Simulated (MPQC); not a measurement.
# [AlH4]− (SMILES [AlH4-]) at MP2/pc-1

What is the energy difference between two shapes of [AlH4]− at MP2/pc-1? 

The results are computed with MPQC 2.3.1.

6 further runs of the same task are left out: 2 that didn't finish, 4 set aside as unsound or not needed.

### 1 The system as given

[AlH4]− has 5 atoms, charge -1, and is taken as a singlet. As SMILES, `[AlH4-]`. The shape comes from GFN2-xTB, which is rough for such elements, and wasn't checked as a minimum.

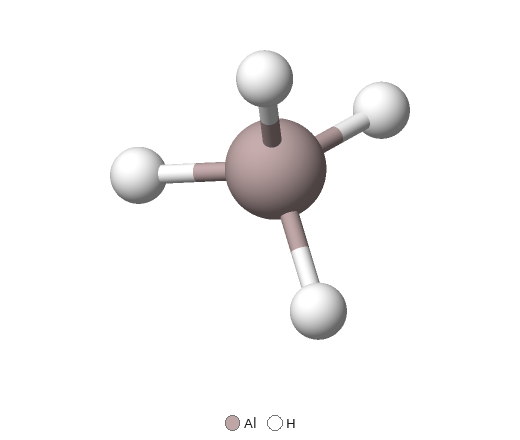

The structure, seen from a chosen angle (aluminium light grey, hydrogen white).

### 2 A single-point energy at MP2/pc-1

File input.in:

```
% emacs should use -*- KeyVal -*- mode
molecule<Molecule>: (
    symmetry = c1
    unit = angstrom
    { atoms geometry } = {
        Al [ -0.000020     0.000060    -0.001080 ]
        H  [ 1.443510    -0.504270     0.556410 ]
        H  [ -1.182970    -0.604500     0.939130 ]
        H  [ -0.203840    -0.517130    -1.530710 ]
        H  [ -0.056670     1.625850     0.036250 ]
    }
)
basis<GaussianBasisSet>: (
    name = "pc-1"
    molecule = $:molecule
    basisdir = "."
    puream = yes
)
mpqc: (
    checkpoint = no
    savestate = no
    restart = no
    do_energy = yes
    do_gradient = no
    optimize = no
    mole<MBPT2>: (
        molecule = $:molecule
        basis = $:basis
        memory = 1000000000
        method = mp
        nfzc = 5
        reference<CLHF>: (
            molecule = $:molecule
            basis = $:basis
            total_charge = -1
            memory = 1000000000
            print_evals = yes
            maxiter = 60
            guess_wavefunction<CLHF>: (
                molecule = $:molecule
                total_charge = -1
                memory = 1000000000
                value_accuracy = 1e-3
                basis<GaussianBasisSet>: (
                    name = "STO-3G"
                    molecule = $:molecule
                )
            )
        )
    )
)
```

The basis set pc-1 is read from a file made from the Basis Set Exchange's data (not shown).

On the command line:

```bash
mpqc input.in > input.out
```

Output:

```text
MPQC: Massively Parallel Quantum Chemistry
[...]
      CLSCF::init: total charge = -1
[...]
      nbasis = 13
[...]
      iter     1 energy = -240.3378785106 delta = 5.80540e-01
[...]
  LUMO is    10   A =   0.316063
  total scf energy = -244.2257493738
[...]
  MP2 correlation energy [au]:         -0.094087233682
  MP2 energy [au]:                   -244.319836607481
Value of the MolecularEnergy: -244.3198366075
[...]
        symmetry = c1
[...]
```

Wall time 1.1 s (1 thread of Arm Neoverse V2, shared host).

### 3 The distorted shape at the same level

File mol.in:

```
% emacs should use -*- KeyVal -*- mode
molecule<Molecule>: (
   symmetry = c1
   unit = angstrom
   { atoms geometry } = {
      Al [ -0.128523       0.153493       0.104251 ]
      H  [ 1.366307      -0.567163       0.450046 ]
      H  [ -1.117214      -0.539289       0.958955 ]
      H  [ -0.308670      -0.475442      -1.527681 ]
      H  [ 0.025478       1.861485       0.023037 ]
   }
)
basis<GaussianBasisSet>: (
   name = "pc-1"
   molecule = $:molecule
   basisdir = "."
   puream = yes
)
mpqc: (
   checkpoint = no
   savestate = no
   restart = no
   do_energy = yes
   do_gradient = no
   optimize = no
   mole<MBPT2>: (
      molecule = $:molecule
      basis = $:basis
      memory = 1000000000
      method = mp
      nfzc = 5
      reference<CLHF>: (
         molecule = $:molecule
         basis = $:basis
         total_charge = -1
         memory = 1000000000
         print_evals = yes
         maxiter = 60
         guess_wavefunction<CLHF>: (
            molecule = $:molecule
            total_charge = -1
            memory = 1000000000
            value_accuracy = 1e-3
            basis<GaussianBasisSet>: (
               name = "STO-3G"
               molecule = $:molecule
            )
         )
      )
   )
)
```

The basis set pc-1 is read from a file made from the Basis Set Exchange's data (not shown).

On the command line:

```bash
mpqc -o mol.out mol.in
```

Output:

```text
MPQC: Massively Parallel Quantum Chemistry
[...]
      CLSCF::init: total charge = -1
[...]
      nbasis = 13
[...]
      iter     1 energy = -240.2302303324 delta = 5.84265e-01
[...]
  LUMO is    10   A =   0.302549
  total scf energy = -244.2101046018
[...]
  MP2 correlation energy [au]:         -0.094015022920
  MP2 energy [au]:                   -244.304119624761
Value of the MolecularEnergy: -244.3041196248
[...]
        symmetry = c1
[...]
```

Run time: 1.1 s. Hardware: 1 thread of Arm Neoverse V2, shared host.

### 4 What came out

At MP2/pc-1, 5 core orbitals frozen:

| quantity | value |
| --- | --- |
| first shape: total energy | -244.31984 Eh |
| first shape: HOMO energy (Hartree–Fock orbitals) | -5.32 eV |
| first shape: LUMO energy (Hartree–Fock orbitals) | 8.60 eV |
| first shape: HOMO–LUMO gap (to an unbound level, set by the basis) | 13.92 eV |
| first shape: correlation energy (5 core orbitals frozen) | -94.1 mEh |
| distorted shape: total energy | -244.30412 Eh |
| distorted shape: HOMO energy (Hartree–Fock orbitals) | -4.59 eV |
| distorted shape: LUMO energy (Hartree–Fock orbitals) | 8.23 eV |
| distorted shape: HOMO–LUMO gap (to an unbound level, set by the basis) | 12.82 eV |
| distorted shape: correlation energy (5 core orbitals frozen) | -94.0 mEh |
| energy change with the atoms displaced | 0.428 eV |

What this shows: With the atoms displaced the energy rises by 0.43 eV (41.3 kJ/mol). The first shape isn't relaxed at this level, so the change isn't measured from a minimum.
